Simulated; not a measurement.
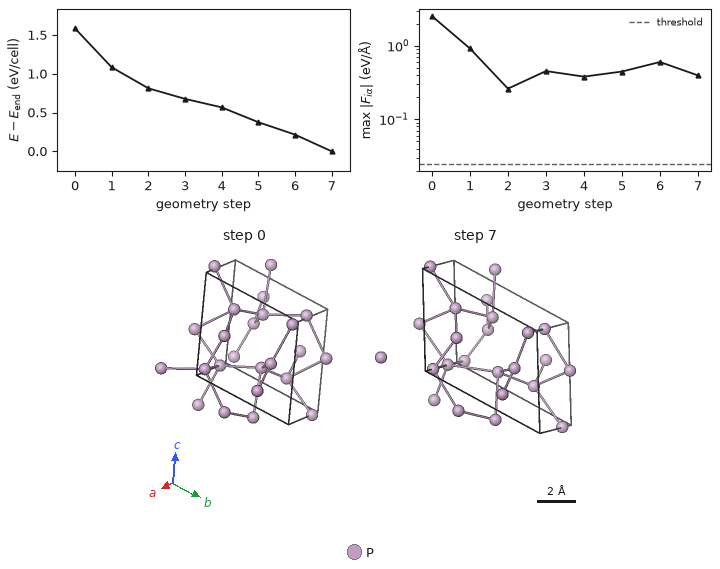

First and last geometry of a relaxation of crystalline P (a generated structure, set up in P1) (coarse preliminary run), with the history of the run. Style: ball-and-stick. Shown: the cell of the calculation, reduced to other axes, slightly off an axis. Lengths and directions refer to the drawn axes.

Theory: DFT PBE, scalar-relativistic, plane waves, PAW. (plane-wave cutoff 420 eV; k-point mesh 6 × 6 × 6; occupations gaussian; smearing width 0.2 eV; no spin polarisation; cell and atoms relaxed; force threshold 0.025 eV/Å; at most 60 steps)

Q: What do the curves and the structures tell?

A: The run was cut off at its time limit before the relaxation converged, so the last structure is only a point on the way. The energy falls by 1.586 eV per cell of the calculation in 7 geometry steps. Largest force component: 2.5 eV/Å at the start, 0.39 eV/Å at the end. The pressure goes from 2.13 to 0.24 GPa. A P atom moves most relative to the cell: 0.27 Å along [−1 2 −1]. The volume changes by −0.1 %, with a 5.633 → 4.902 Å (−13.0 %), b 5.664 → 7.033 Å (+24.2 %), c 5.671 → 5.591 Å (−1.4 %), α 110.5° → 118.7°, β 109.3° → 103.6°, γ 108.3° → 109.7°. Some distances before and after: P–P 2.726 → 3.507 Å, P–P 2.947 → 3.527 Å, P–P 2.274 → 2.773 Å, P–P 2.778 → 2.363 Å. Among the angles between lasting bonds that change: P–P–P 127.3° → 97.6°, P–P–P 121.2° → 97.0°, P–P–P 113.7° → 128.8°. The space group stays P1 (No. 1).

Timing: the PBE cell relaxation behind this (8 atoms in its input) was stopped at its time limit after 5.5 min of wall time on one thread of Arm Neoverse V2, with a peak memory of 0.59 GiB. Command: `dft run input.yaml --threads 1 --pin off --max-ram 2048MiB --backend cpu --events-out ev --progress --plain --runs-dir out`. The host was shared with other jobs. The program was a development build.
